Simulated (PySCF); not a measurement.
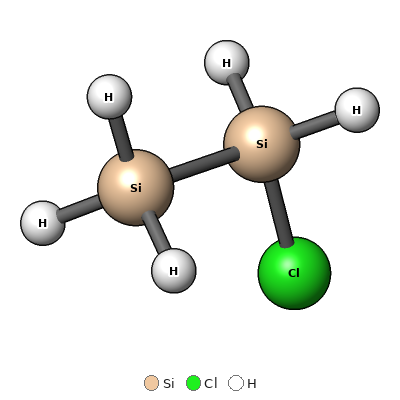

The molecule: Si₂H₅Cl, SMILES [SiH3][SiH2]Cl.

Vertical TDDFT excitations, CAM-B3LYP/def2-SVPD (IEF-PCM dichloromethane) in PySCF, at a PBE0-D3(BJ)/def2-SVP geometry (no frequency check).

**Where does it absorb, and how strongly?**

The lowest singlet lies at 6.43 eV (193 nm, f = 0.023); the brightest of the first 6 is S5 at 7.78 eV (159 nm), f = 0.393, mainly HOMO → LUMO+2 (82 %). No singlet lies below 3.1 eV (beyond 400 nm), so at this level no vertical transition falls in the visible.


| state | E (eV) | λ (nm) | f | main character |
| --- | --- | --- | --- | --- |
| S1 | 6.43 | 193 | 0.023 | HOMO → LUMO (96 %) |
| S2 | 7.25 | 171 | 0.004 | HOMO−1 → LUMO (94 %) |
| S3 | 7.43 | 167 | 0.046 | HOMO → LUMO+3 (90 %) |
| S4 | 7.56 | 164 | 0.142 | HOMO → LUMO+1 (92 %) |
| S5 | 7.78 | 159 | 0.393 | HOMO → LUMO+2 (82 %) |
| S6 | 8.27 | 150 | 0.133 | HOMO → LUMO+4 (73 %) |

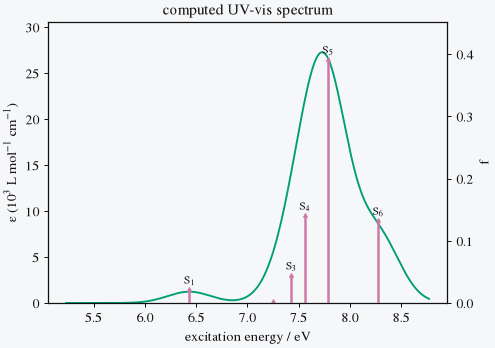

The lowest 6 singlet states are shown; each is broadened by a Gaussian of 1/e half-width 0.30 eV. Sticks give oscillator strengths (right axis).

Known limits of this run: core orbitals are frozen in the response.

Cost: the TDDFT CAM-B3LYP/def2-SVPD run behind this (8 atoms in its input) took 14 s of wall time on one thread (processor not recorded).
